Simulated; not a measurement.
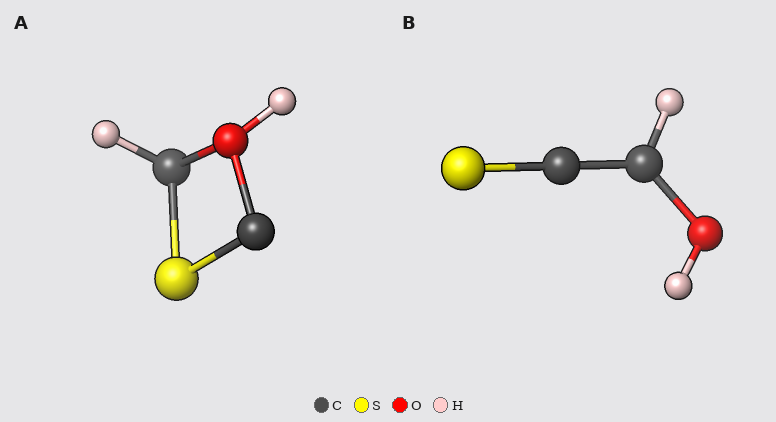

2 stationary structures of one formula. Geometries: PBE0-D4/def2-TZVP. Electronic energies: r2SCAN-D4/def2-TZVPP, without zero-point energy. No frequency run is at hand to confirm each as a minimum.

### Which is lowest in energy, and by how much?

B is lowest (Cs); A lies 104.2 kcal/mol above it (C1).

Give E(B) − E(A) in kcal/mol at these levels too: PBE-D4/def2-TZVPP; PBE0-D4/def2-TZVPP; ωB97M-V/def2-TZVPP; RHF-CCSD(T) (frozen core)/def2-TZVPP; B3LYP-D4/def2-TZVPP; r2SCAN-D4/def2-TZVPP; PBE0-D4/def2-TZVP.

| level | E(B) − E(A) (kcal/mol) |
| --- | --- |
| PBE-D4/def2-TZVPP | −101.5 |
| PBE0-D4/def2-TZVPP | −104.5 |
| ωB97M-V/def2-TZVPP | −102.3 |
| RHF-CCSD(T) (frozen core)/def2-TZVPP | −103.2 |
| B3LYP-D4/def2-TZVPP | −107.2 |
| r2SCAN-D4/def2-TZVPP | −104.2 |
| PBE0-D4/def2-TZVP | −104.4 |

Cost: 14 timed runs behind this (inputs of 6 atoms) needed 1.8 to 38 s of wall time each (median 4.1 s), on 2 threads of Arm Neoverse V1. The hosts were shared with other jobs. The program was a development build.
